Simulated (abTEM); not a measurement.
# Ti₃AlC: tilting the beam through the 100 reflection

Ti₃AlC (space group Pm3̄m, No. 221); a = 4.179 Å. A beam of 200 keV electrons is tilted in steps through the Bragg condition of 100 (1.0 on the axis, a tilt of 3.00 mrad), in a multislice simulation (abTEM) with the atoms at rest. It is also turned 55 mrad off the zone axis [001], so that at the Bragg condition 82 % or more of the intensity stays in the row of reflections through the direct beam and 100.

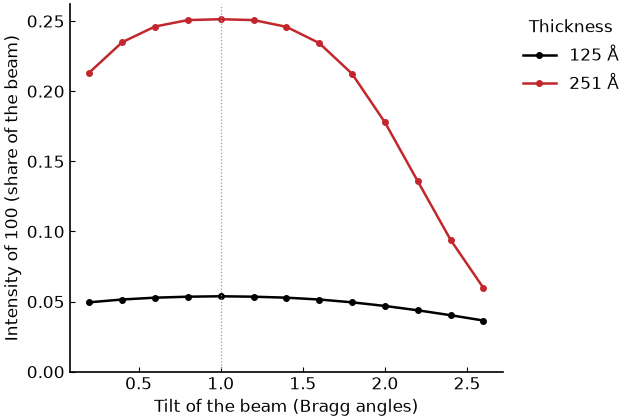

Behind 125 Å the curve is a single broad hump of 5.4 %. Behind 251 Å the highest value shown is 25 %, at 0.8, 1.0 and 1.2 Bragg angles. The run says nothing on whether this crystal structure is the stable one.

Cost of the run (abTEM, rocking curves, Ti3AlC): 11 s of wall time on 1 thread of Arm Neoverse V2, shared host.
